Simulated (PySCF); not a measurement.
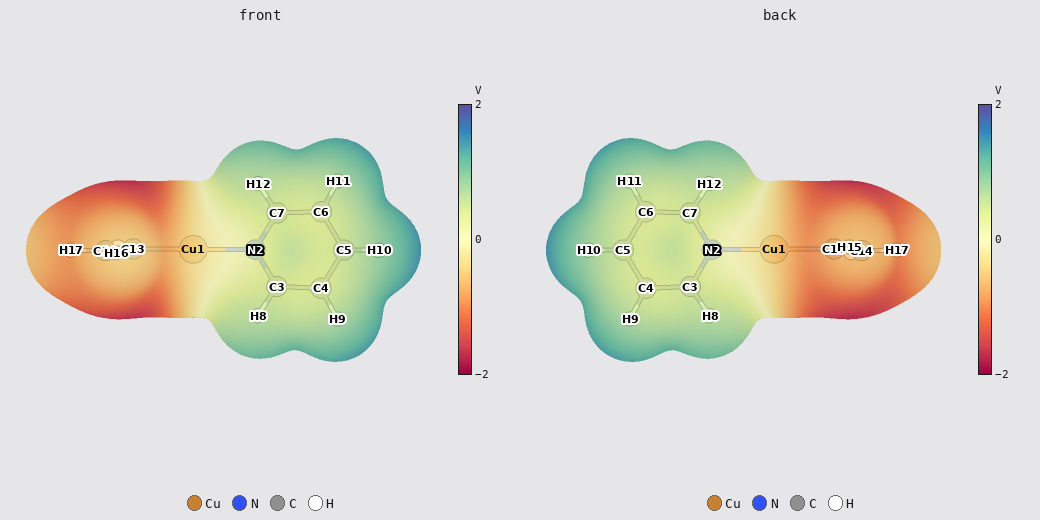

Figure 1: C$_{7}$H$_{8}$CuN (Cu(py)(vinyl)). The molecular electrostatic potential painted on the density surface at 0.001 e/bohr³, seen from the front and from behind; the colour scale runs from red (negative) to blue (positive).

Geometry: PBE0-D3(BJ)/def2-SVP.

Theory: CAM-B3LYP/def2-SVPD, SCF density, gas phase in PySCF.

```yaml
atoms:
  - { symbol: Cu, position_ang: [-0.0624, -0.1296, -1.5173] }
  - { symbol: N, position_ang: [-0.0466, -0.1934, 0.4257] }
  - { symbol: C, position_ang: [-1.1430, 0.1226, 1.1286] }
  - { symbol: C, position_ang: [-1.1735, 0.0923, 2.5177] }
  - { symbol: C, position_ang: [-0.0214, -0.2807, 3.2058] }
  - { symbol: C, position_ang: [1.1177, -0.6090, 2.4745] }
  - { symbol: C, position_ang: [1.0626, -0.5525, 1.0871] }
  - { symbol: H, position_ang: [-2.0241, 0.4096, 0.5487] }
  - { symbol: H, position_ang: [-2.0902, 0.3584, 3.0455] }
  - { symbol: H, position_ang: [-0.0110, -0.3148, 4.2976] }
  - { symbol: H, position_ang: [2.0438, -0.9077, 2.9686] }
  - { symbol: H, position_ang: [1.9326, -0.8022, 0.4744] }
  - { symbol: C, position_ang: [-0.0801, -0.0822, -3.4057] }
  - { symbol: C, position_ang: [0.1850, 0.9825, -4.1804] }
  - { symbol: H, position_ang: [-0.3220, -1.0022, -3.9665] }
  - { symbol: H, position_ang: [0.4422, 1.9651, -3.7631] }
  - { symbol: H, position_ang: [0.1618, 0.9430, -5.2807] }
```

**Which sites attract a positive test charge, and which a negative one?**

A positive charge is drawn to the negative regions and a negative charge to the positive ones. The most negative region (about −1.7 V) lies over the π face of C13 and C14, the most positive (about +1.4 V) over H10.

**How polar is the molecule by this calculation?**

Its dipole moment is 8.74 D.

Time and hardware: the TDDFT CAM-B3LYP/def2-SVPD run behind this (17 atoms in its input) needed 67 s (wall time) on 2 threads of Intel Xeon 6975P-C, with a peak memory of 1.7 GiB. The host was shared, so the time is rough.
